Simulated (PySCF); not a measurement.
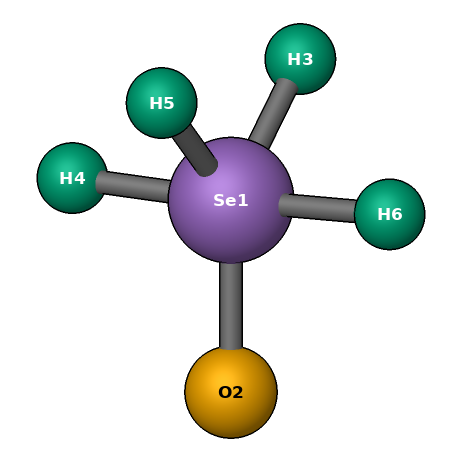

The questions are on atomic polar tensor charges. The geometry was computed by an optimisation with PBE0/def2-TZVP. Properties computed with RKS-based PBE0, Se def2-TZVP, O def2-TZVP, H def2-TZVP; non-relativistic; density fitting (PySCF 2.14.0).

List the atomic polar tensor charges.

```tsv
atom	value (e)
Se1	1.62
O2	−0.74
H3	−0.17
H4	−0.27
H5	−0.17
H6	−0.27
```

Timing: the PySCF run behind this (6 atoms in its input) needed 50 s (wall time) on 4 threads (processor not recorded).
